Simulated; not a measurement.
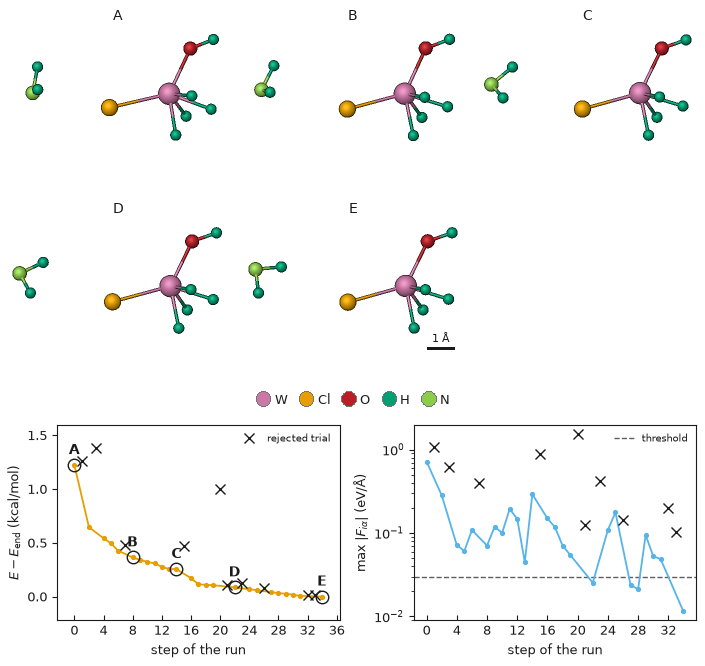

Frames of a relaxation of WNH7OCl (multiplicity 2), marked on the history of the run. A ball-and-stick model, seen face on.

The run was meant to prepare an end point of a later path (reaction) calculation, from a guessed geometry; whether the relaxed structure still is that end point isn't judged here.

All numbers below come from UKS PBE/def2-SVP. Set-up: collinear spin; force threshold 0.03 eV/Å; at most 50 steps.

What happens along the run?

Answer. After 24 accepted moves (34 points after the start) the energy has fallen by 1.22 kcal/mol. Largest force component: 0.72 eV/Å at the start, 0.011 eV/Å at the end. The line search rejected the trial steps at points 1, 3, 7, 15, 20, 21, 23, 26 and more of the run, counted from 0. The forces were under the threshold at step 22 (counted from 0), but the run went on from there. The largest move after the best rigid fit is that of the N atom, 0.81 Å. Largest moves by element: N 0.81 Å, H 0.71 Å, Cl 0.14 Å, O 0.11 Å, W 0.08 Å. Some distances before and after: Cl–W 2.366 → 2.321 Å, H–W 1.699 → 1.692 Å. Among the angles between lasting bonds that change: H–W–H 77.9° → 69.9°, O–W–H 84.5° → 90.5°, Cl–W–H 105.6° → 100.8°. From step 0 to 8: the N atom moves most (0.26 Å), energy −0.86 kcal/mol. From step 8 to 14: the N atom moves most (0.28 Å), energy −0.11 kcal/mol. From step 14 to 22: the N atom moves most (0.20 Å), energy −0.17 kcal/mol. From step 22 to 34: an H atom moves most (0.26 Å), energy −0.09 kcal/mol.

| step | E − E(0), kcal/mol | largest force component, eV/Å | note |
| --- | --- | --- | --- |
| 0 | 0.00 | 0.7190 |  |
| 1 | 0.04 | 1.0765 | rejected |
| 2 | -0.58 | 0.2829 |  |
| 3 | 0.16 | 0.6153 | rejected |
| 4 | -0.68 | 0.0716 |  |
| 5 | -0.73 | 0.0609 |  |
| 6 | -0.79 | 0.1085 |  |
| 7 | -0.74 | 0.3977 | rejected |
| 8 | -0.86 | 0.0708 |  |
| 9 | -0.88 | 0.1187 |  |
| 10 | -0.90 | 0.1006 |  |
| 11 | -0.91 | 0.1941 |  |
| 13 | -0.97 | 0.0447 |  |
| 14 | -0.97 | 0.2918 |  |
| 15 | -0.75 | 0.8772 | rejected |
| 16 | -1.05 | 0.1495 |  |
| 18 | -1.11 | 0.0707 |  |
| 19 | -1.12 | 0.0549 |  |
| 20 | -0.22 | 1.5547 | rejected |
| 21 | -1.11 | 0.1243 | rejected |
| 23 | -1.09 | 0.4236 | rejected |
| 24 | -1.15 | 0.1088 |  |
| 25 | -1.16 | 0.1767 |  |
| 26 | -1.14 | 0.1434 | rejected |
| 28 | -1.19 | 0.0212 |  |
| 29 | -1.20 | 0.0945 |  |
| 30 | -1.21 | 0.0531 |  |
| 31 | -1.22 | 0.0484 |  |
| 33 | -1.21 | 0.1035 | rejected |
| 34 | -1.22 | 0.0115 |  |

Limits of the set-up: the start holds two separate molecules, 2.9 Å apart at their closest, whose relative position is a soft coordinate and is computed without a dispersion correction.

Cost: the PBE/def2-SVP relaxation behind this (11 atoms in its input) took 79 s of wall time on 4 threads of Arm Neoverse V1, with a peak memory of 0.2 GiB. Launch command: `dft run input.yaml --threads 4 --pin off --max-ram 5120MiB --backend cpu --events-out ev --progress --plain --runs-dir out`. The host was shared with other jobs. The program was a development build.
